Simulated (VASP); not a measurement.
# XPS shifts in Ta11Cd5

Which atoms of Ta11Cd5 bind their core electrons more tightly, and does the hole change the order?

Program: VASP 6.6.1. Level of theory: PBE; plane waves and PAW (Cd, Ta_pv), in the first sound run; inputs show where later runs differ. Results are calculated unless marked as measured.

## 1. The starting structure

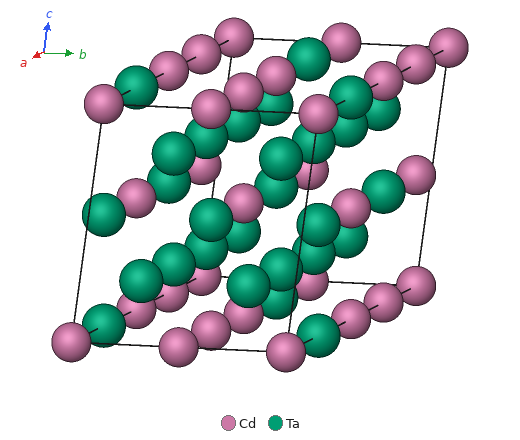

The cell as given, slightly off an axis (cadmium pink, tantalum teal). This picture shows the conventional cell, with its axes. Some periodic images of atoms are drawn too.

## 2. Relaxation

The atoms are relaxed first inside the given cell, which is kept (ISIF = 0), since local probes depend on the positions.

The input, INCAR:

```
SYSTEM = Ta11Cd5
PREC = Normal
ENCUT = 330
EDIFF = 1E-05
NELM = 100
ISMEAR = 0
SIGMA = 0.1
LREAL = Auto
ALGO = Fast
GGA = PE
NBANDS = 112
LASPH = .TRUE.
LWAVE = .FALSE.
LCHARG = .FALSE.
KPAR = 8
IBRION = 2
NSW = 50
ISIF = 0
EDIFFG = -0.05
```

The input, POSCAR:

```
Ta11Cd5
1.0
   -3.4049910254      6.8099820508      0.0000000000
   10.2149730761     -6.8099820508      3.4049910254
    3.4049910254      6.8099820508     -3.4049910254
Cd Ta
5 11
Direct
    0.0000000000      0.0000000000      0.0000000000
    0.0000000000      0.2500000000      0.2500000000
    0.0000000000      0.5000000000      0.5000000000
    0.5000000000      0.1250000000      0.1250000000
    0.5000000000      0.6250000000      0.6250000000
    0.2500000000      0.5625000000      0.0625000000
    0.2500000000      0.8125000000      0.3125000000
    0.0000000000      0.7500000000      0.7500000000
    0.2500000000      0.0625000000      0.5625000000
    0.5000000000      0.3750000000      0.3750000000
    0.2500000000      0.3125000000      0.8125000000
    0.7500000000      0.6875000000      0.1875000000
    0.7500000000      0.9375000000      0.4375000000
    0.5000000000      0.8750000000      0.8750000000
    0.7500000000      0.1875000000      0.6875000000
    0.7500000000      0.4375000000      0.9375000000
```

The input, KPOINTS:

```
Automatic mesh
0
Gamma
6 6 6
0 0 0
```

Potentials, in the order of the species: Cd and Ta_pv (PBE family, release 64).

Command:

```bash
$ mpirun -np 8 vasp_std
```

The program printed:

```text
[banner, memory and clock lines left out]
running    8 mpi-ranks, on    1 nodes
 distrk:  each k-point on    1 cores,    8 groups
 distr:  one band on    1 cores,    1 groups

 POSCAR found type information on POSCAR CdTa
 POSCAR found :  2 types and      16 ions
|                                                                             |
|           W    W    AA    RRRRR   N    N  II  N    N   GGGG   !!!           |
|           W    W   A  A   R    R  NN   N  II  NN   N  G    G  !!!           |
|           W    W  A    A  R    R  N N  N  II  N N  N  G       !!!           |
|           W WW W  AAAAAA  RRRRR   N  N N  II  N  N N  G  GGG   !            |
|           WW  WW  A    A  R   R   N   NN  II  N   NN  G    G                |
|           W    W  A    A  R    R  N    N  II  N    N   GGGG   !!!           |
|                                                                             |
|     For optimal performance we recommend to set                             |
|       NCORE = 2 up to number-of-cores-per-socket                            |
|     NCORE specifies how many cores store one orbital (NPAR=cpu/NCORE).      |
|     This setting can greatly improve the performance of VASP for DFT.       |
|     The default, NCORE=1 might be grossly inefficient on modern             |
|     multi-core architectures or massively parallel machines. Do your        |
|     Unfortunately you need to use the default for GW and RPA                |
|     calculations (for HF NCORE is supported but not extensively tested      |
|     yet).                                                                   |
|                                                                             |

 LDA part: xc-table for (Slater+PW92), standard interpolation
 POSCAR, INCAR and KPOINTS ok, starting setup
 FFT: planning ... GRIDC
 FFT: planning ... GRID_SOFT
 FFT: planning ... GRID
 WAVECAR not read
 entering main loop
       N       E                     dE             d eps       ncg     rms          rms(c)
DAV:   1     0.153999490783E+04    0.15400E+04   -0.76218E+04 15760   0.120E+03
DAV:   2    -0.486044125881E+02   -0.15886E+04   -0.15332E+04 16328   0.417E+02
DAV:   3    -0.134155260708E+03   -0.85551E+02   -0.82284E+02 18664   0.921E+01
DAV:   4    -0.136623144637E+03   -0.24679E+01   -0.24239E+01 17960   0.125E+01
DAV:   5    -0.136706251486E+03   -0.83107E-01   -0.82868E-01 19304   0.186E+00    0.372E+01
RMM:   6    -0.129681586460E+03    0.70247E+01   -0.23642E+01 16073   0.124E+01    0.195E+01
RMM:   7    -0.128129130755E+03    0.15525E+01   -0.60121E+00 15260   0.620E+00    0.875E+00
RMM:   8    -0.127817735624E+03    0.31140E+00   -0.32511E+00 15865   0.410E+00    0.226E+00
RMM:   9    -0.127849240687E+03   -0.31505E-01   -0.91534E-01 17995   0.165E+00    0.157E+00
RMM:  10    -0.127810287045E+03    0.38954E-01   -0.15716E-01 15908   0.861E-01    0.935E-01
RMM:  11    -0.127808504120E+03    0.17829E-02   -0.66286E-02 15879   0.586E-01    0.476E-01
RMM:  12    -0.127808896677E+03   -0.39256E-03   -0.15503E-02 18219   0.264E-01    0.202E-01
RMM:  13    -0.127808791706E+03    0.10497E-03   -0.60406E-03 16936   0.158E-01    0.117E-01
RMM:  14    -0.127808908161E+03   -0.11646E-03   -0.16015E-03 18581   0.686E-02    0.962E-02
RMM:  15    -0.127808765988E+03    0.14217E-03   -0.40021E-04 15097   0.459E-02    0.467E-02
RMM:  16    -0.127808750656E+03    0.15332E-04   -0.27631E-04 14456   0.345E-02    0.850E-03
RMM:  17    -0.127808754935E+03   -0.42790E-05   -0.62884E-05 12785   0.158E-02
   1 F= -.12780875E+03 E0= -.12778020E+03  d E =-.127809E+03
 curvature:   0.00 expect dE= 0.000E+00 dE for cont linesearch  0.000E+00
 trial: gam= 0.00000 g(F)=  0.501E+00 g(S)=  0.000E+00 ort = 0.000E+00 (trialstep = 0.100E+01)
 search vector abs. value=  0.501E+00
 bond charge predicted
       N       E                     dE             d eps       ncg     rms          rms(c)
DAV:   1    -0.127630755985E+03    0.17799E+00   -0.10079E+02 15232   0.350E+01    0.201E+00
RMM:   2    -0.128133079211E+03   -0.50232E+00   -0.58662E+00 15573   0.872E+00    0.892E-01
RMM:   3    -0.128218228351E+03   -0.85149E-01   -0.82167E-01 15999   0.314E+00    0.714E-01
RMM:   4    -0.128229027973E+03   -0.10800E-01   -0.13265E-01 18157   0.112E+00    0.547E-01
RMM:   5    -0.128228833274E+03    0.19470E-03   -0.25277E-02 16794   0.531E-01    0.363E-01
RMM:   6    -0.128228766736E+03    0.66538E-04   -0.87760E-03 16362   0.275E-01    0.117E-01
RMM:   7    -0.128228830315E+03   -0.63579E-04   -0.21158E-03 17559   0.127E-01    0.786E-02
RMM:   8    -0.128228894231E+03   -0.63916E-04   -0.65114E-04 17032   0.636E-02    0.313E-02
RMM:   9    -0.128228897620E+03   -0.33889E-05   -0.11089E-04 14803   0.264E-02    0.208E-02
RMM:  10    -0.128228898518E+03   -0.89750E-06   -0.30322E-05 10604   0.134E-02
   2 F= -.12822890E+03 E0= -.12820224E+03  d E =-.420144E+00
[... from here on, the cycles between the ionic steps are left out ...]
   3 F= -.12854501E+03 E0= -.12851828E+03  d E =-.736253E+00
   4 F= -.12873098E+03 E0= -.12870417E+03  d E =-.185971E+00
   5 F= -.12878220E+03 E0= -.12875567E+03  d E =-.237191E+00
   6 F= -.12885368E+03 E0= -.12882751E+03  d E =-.714841E-01
   7 F= -.12887023E+03 E0= -.12884449E+03  d E =-.880313E-01
   8 F= -.12889539E+03 E0= -.12887001E+03  d E =-.251634E-01
   9 F= -.12890073E+03 E0= -.12887558E+03  d E =-.305027E-01
  10 F= -.12891297E+03 E0= -.12888797E+03  d E =-.122363E-01
  11 F= -.12891545E+03 E0= -.12889058E+03  d E =-.147164E-01
  12 F= -.12891875E+03 E0= -.12889406E+03  d E =-.330580E-02
  13 F= -.12891880E+03 E0= -.12889408E+03  d E =-.334916E-02
 curvature:  -1.54 expect dE=-0.184E-02 dE for cont linesearch -0.124E-04
 trial: gam= 0.42072 g(F)=  0.119E-02 g(S)=  0.000E+00 ort = 0.202E-03 (trialstep = 0.223E+01)
 search vector abs. value=  0.226E-02
 bond charge predicted
       N       E                     dE             d eps       ncg     rms          rms(c)
DAV:   1    -0.128910232098E+03    0.85629E-02   -0.31846E+00 15504   0.611E+00    0.225E-01
RMM:   2    -0.128918542094E+03   -0.83100E-02   -0.92579E-02 15588   0.120E+00    0.942E-02
RMM:   3    -0.128919933537E+03   -0.13914E-02   -0.13349E-02 16751   0.429E-01    0.752E-02
RMM:   4    -0.128920104269E+03   -0.17073E-03   -0.21058E-03 18035   0.141E-01    0.640E-02
RMM:   5    -0.128920084427E+03    0.19841E-04   -0.36733E-04 16203   0.660E-02    0.391E-02
RMM:   6    -0.128920087028E+03   -0.26008E-05   -0.12345E-04 14958   0.337E-02    0.146E-02
RMM:   7    -0.128920088531E+03   -0.15028E-05   -0.30470E-05 10681   0.148E-02
  14 F= -.12892009E+03 E0= -.12889553E+03  d E =-.129042E-02
 trial-energy change:   -0.001290  1 .order   -0.001306   -0.002838    0.000226
 step:   2.0644(harm=  2.0644)  dis= 0.00863  next Energy=  -128.920113 (dE=-0.131E-02)
 reached required accuracy - stopping structural energy minimisation
```

Wall time 22 min (8 MPI ranks of AMD EPYC 9R45, shared host); peak memory 7 GiB.

Lines that name or quote the potential files are left out of all logs, and their timing lines are given in words.

OUTCAR, selected parts (step 2):

```text
ion  position               nearest neighbor table
   1  0.000  0.000  0.000-  16 2.95   6 2.95  12 2.95  11 2.95  13 2.95   9 2.95  15 2.95   7 2.95
                             2 3.40   8 3.40   4 3.40   3 3.40  14 3.40   3 3.40
   2  0.000  0.250  0.250-  12 2.95   7 2.95  13 2.95   6 2.95  15 2.95  11 2.95  16 2.95   9 2.95
                             1 3.40   3 3.40   4 3.40  10 3.40   8 3.40   8 3.40
   3  0.000  0.500  0.500-  13 2.95   9 2.95  15 2.95   7 2.95  16 2.95   6 2.95  12 2.95  11 2.95
                             2 3.40   8 3.40   5 3.40  10 3.40   1 3.40   1 3.40
   4  0.500  0.125  0.125-   6 2.95  12 2.95  16 2.95   7 2.95   9 2.95  15 2.95  11 2.95  13 2.95
                            10 3.40  14 3.40   1 3.40   5 3.40   2 3.40   5 3.40
   5  0.500  0.625  0.625-   9 2.95  15 2.95  13 2.95  11 2.95   6 2.95  12 2.95   7 2.95  16 2.95
                            10 3.40  14 3.40   3 3.40   8 3.40   4 3.40   4 3.40
   6  0.250  0.562  0.062-   1 2.95   4 2.95  14 2.95   2 2.95   3 2.95   5 2.95   8 2.95  10 2.95
                            11 3.40   7 3.40  12 3.40   9 3.40  16 3.40   9 3.40
   7  0.250  0.812  0.312-   2 2.95  10 2.95   4 2.95   3 2.95  14 2.95   8 2.95   5 2.95   1 2.95
                             9 3.40   6 3.40  13 3.40  11 3.40  12 3.40  11 3.40
   8  0.000  0.750  0.750-  15 2.95  11 2.95  16 2.95   9 2.95   7 2.95  12 2.95   6 2.95  13 2.95
                             1 3.40   3 3.40   5 3.40  14 3.40   2 3.40   2 3.40
   9  0.250  0.062  0.562-   3 2.95   5 2.95  10 2.95   8 2.95   4 2.95   1 2.95   2 2.95  14 2.95
                             7 3.40  11 3.40   6 3.40  13 3.40  15 3.40   6 3.40
  10  0.500  0.375  0.375-   7 2.95  13 2.95  12 2.95   9 2.95  16 2.95  11 2.95   6 2.95  15 2.95
                             4 3.40   5 3.40   2 3.40  14 3.40   3 3.40  14 3.40
  11  0.250  0.312  0.812-   8 2.95  14 2.95   5 2.95   1 2.95  10 2.95   2 2.95   4 2.95   3 2.95
                             9 3.40   6 3.40   7 3.40  16 3.40  15 3.40   7 3.40
  12  0.750  0.688  0.188-   4 2.95   2 2.95  10 2.95   1 2.95   5 2.95   8 2.95  14 2.95   3 2.95
                            13 3.40  16 3.40  15 3.40   7 3.40   6 3.40  15 3.40
  13  0.750  0.938  0.438-  10 2.95   3 2.95   5 2.95   2 2.95  14 2.95   1 2.95   4 2.95   8 2.95
                            12 3.40  15 3.40   9 3.40   7 3.40  16 3.40  16 3.40
  14  0.500  0.875  0.875-  11 2.95  16 2.95  15 2.95   6 2.95   7 2.95  13 2.95  12 2.95   9 2.95
                             4 3.40   5 3.40   8 3.40  10 3.40   1 3.40  10 3.40
  15  0.750  0.188  0.688-   5 2.95   8 2.95  14 2.95   3 2.95   2 2.95   4 2.95   1 2.95  10 2.95
                            13 3.40  16 3.40  11 3.40  12 3.40   9 3.40  12 3.40
  16  0.750  0.438  0.938-  14 2.95   1 2.95   8 2.95   4 2.95  10 2.95   3 2.95   5 2.95   2 2.95
                            12 3.40  15 3.40  13 3.40   6 3.40  11 3.40  13 3.40

  LATTYP: Found a base centered monoclinic cell.
 ALAT       =    13.6199641015
 B/A-ratio  =     0.5000000000
 C/A-ratio  =     0.5590169944
 COS(beta)  =    -0.4472135955

 Subroutine GETGRP returns: Found  2 space group operations
 (whereof  2 operations were pure point group operations)

The static configuration has the point symmetry C_1h.

 Found     68 irreducible k-points:

   k-points           NKPTS =     68   k-points in BZ     NKDIM =     68   number of bands    NBANDS=    112

   dimension x,y,z NGX =    36 NGY =   60 NGZ =   40
   dimension x,y,z NGXF=    72 NGYF=  120 NGZF=   80

   ENCUT  =  330.0 eV  24.25 Ry    4.92 a.u.  11.28 18.87 12.35*2*pi/ulx,y,z

   NELECT =     181.0000    total number of electrons

 k-points in reciprocal lattice and weights: Automatic mesh
   0.00000000  0.00000000  0.00000000       0.005
   0.16666667  0.00000000  0.00000000       0.019
   0.33333333  0.00000000  0.00000000       0.019
   0.50000000  0.00000000  0.00000000       0.005
   0.00000000  0.16666667  0.00000000       0.019
   0.16666667  0.16666667  0.00000000       0.019
   0.33333333  0.16666667  0.00000000       0.019
   0.50000000  0.16666667 -0.00000000       0.019
  -0.33333333  0.16666667  0.00000000       0.019
[...]
0.00000000  0.50000000  0.50000000       0.005
   0.50000000  0.50000000  0.50000000       0.005

 average (electrostatic) potential at core
       1 -37.2841       2 -37.3108       3 -37.3290       4 -37.2512       5 -37.3305
       6 -38.5397       7 -38.5280       8 -37.7419       9 -38.5397      10 -37.4804
      11 -38.5280      12 -38.4067      13 -38.3868      14 -37.3174      15 -38.4067
      16 -38.3868

 E-fermi :   4.4450

 k-point     1 :       0.0000    0.0000    0.0000
  band No.  band energies     occupation
    ...
     87       3.8551      2.00000
     88       4.0274      2.00000
     89       4.1924      1.99965
     90       4.2625      1.99014
     91       4.2800      1.98040
     92       4.8308      0.00000
     93       5.0005      0.00000
     94       5.0821      0.00000
     95       5.2736      0.00000
     96       5.3490      0.00000
    ...

 k-point     2 :       0.1667    0.0000    0.0000
  band No.  band energies     occupation
    ...
     87       3.7499      2.00000
     88       3.8536      2.00000
     89       4.0708      2.00000
     90       4.2361      1.99686
     91       4.3364      1.87533
     92       4.4944      0.48443
     93       4.8190      0.00000
     94       4.9424      0.00000
     95       5.3050      0.00000
     96       5.4771      0.00000
    ...

 k-point     3 :       0.3333    0.0000    0.0000
  band No.  band energies     occupation
    ...
     87       3.9065      2.00000
     88       4.0352      2.00000
     89       4.1485      1.99997
     90       4.3402      1.86164
     91       4.4758      0.66305
     92       4.6292      0.00916
     93       4.9285      0.00000
     94       4.9740      0.00000
     95       5.1057      0.00000
     96       5.1871      0.00000
    ...

  energy-cutoff  :      330.00
  volume of cell :      315.82
      direct lattice vectors                 reciprocal lattice vectors
    -3.404991025  6.809982051  0.000000000     0.000000000  0.146843265  0.293686530
    10.214973076 -6.809982051  3.404991025     0.073421633  0.036710816  0.146843265
     3.404991025  6.809982051 -3.404991025     0.073421633  0.036710816 -0.146843265

 POSITION                                       TOTAL-FORCE (eV/Angst)
 -----------------------------------------------------------------------------------
      0.06625      0.15925      0.00000         0.007299     -0.005008      0.000000
     -0.01596      6.60590      0.00000        -0.024187      0.019021      0.000000
      6.73574      0.15490      0.00000         0.000820     -0.010034      0.000000
      0.02497      3.40288      0.00000        -0.005641     -0.002752      0.000000
      6.78330      3.36084      0.00000         0.014069     -0.008655      0.000000
      5.24591     -1.76599      1.79589        -0.000523      0.006472      0.015029
      8.36964     -1.76174      1.57725        -0.004764      0.004484     -0.005776
      6.81910      6.73518      0.00000         0.008143      0.009590      0.000000
      1.84092      5.04400     -1.79589        -0.000523      0.006472     -0.015029
      3.36058      3.40110      0.00000         0.005559      0.032060      0.000000
      4.96465      5.04824     -1.57725        -0.004764      0.004484      0.005776
      4.87910      1.75517      1.75622        -0.011664     -0.005412      0.020334
      8.75121      1.75596      1.60335         0.008307     -0.009864     -0.007993
     10.26407      3.45308      0.00000         0.011225     -0.025583      0.000000
      1.47411      8.56515     -1.75622        -0.011664     -0.005412     -0.020334
      5.34622      8.56594     -1.60335         0.008307     -0.009864      0.007993
 -----------------------------------------------------------------------------------
    total drift:                               -0.001735      0.006909     -0.000224

  FREE ENERGIE OF THE ION-ELECTRON SYSTEM (eV)
  ---------------------------------------------------
  free  energy   TOTEN  =      -128.9200885308 eV

  energy  without entropy=     -128.8709649879  energy(sigma->0) =     -128.89552676

 reached required accuracy - stopping structural energy minimisation

[... 3 further parts left out ...]
```

CONTCAR:

```
Ta11Cd5
   1.00000000000000
    -3.4049910254000002    6.8099820508000004    0.0000000000000000
    10.2149730760999997   -6.8099820508000004    3.4049910254000002
     3.4049910254000002    6.8099820508000004   -3.4049910254000002
  Cd              Ta
     5    11
Direct
     0.0233853882170242    0.0107101725750313    0.0107101725750313
     0.9700324957299554    0.2413360019206066    0.2413360019206066
     0.0227462952076963    0.5002358762199792    0.5002358762199792
     0.4996900180974852    0.1267557755977410    0.1267557755977410
     0.4935163423238028    0.6214203128187420    0.6214203128187420
     0.2681066803172787    0.5840476583013996    0.0566179679169460
     0.2045175862276638    0.7814462395439564    0.3182289882934126
     0.9890157288463960    0.7479237437870410    0.7479237437870410
     0.2132472995483715    0.0566179679169460    0.5840476583013996
     0.4994279052313056    0.3715960834951605    0.3715960834951605
     0.2780830837265760    0.3182289882934126    0.7814462395439564
     0.7735119362602866    0.6805535475016439    0.1647761853305192
     0.7287323260683244    0.9424315409641036    0.4715494473228123
     0.5070615634940544    0.8803704584109051    0.8803704584109051
     0.7419572119180375    0.1647761853305192    0.6805535475016439
     0.7869681387857419    0.4715494473228123    0.9424315409641036
```

This run has no spin polarisation. Its electron count is odd, so without a moment it is a metal by construction. The run keeps the 2 symmetry operations of its start, so it cannot find a distortion of lower symmetry.

(Continued in part 2 of 4.)

[Lines on the potential files, build, host, timing and source positions are cut from VASP's logs without a mark.]

[Logs are printed without paths, hosts, clocks, repeated set-up lines and the standing remarks that a program may print on its own settings, such as how far it seeks lower states.]

[Hosts, paths, dates, database ids (printed as entryN), source tags and the programs' standing remarks are cut or masked in the printed files.]
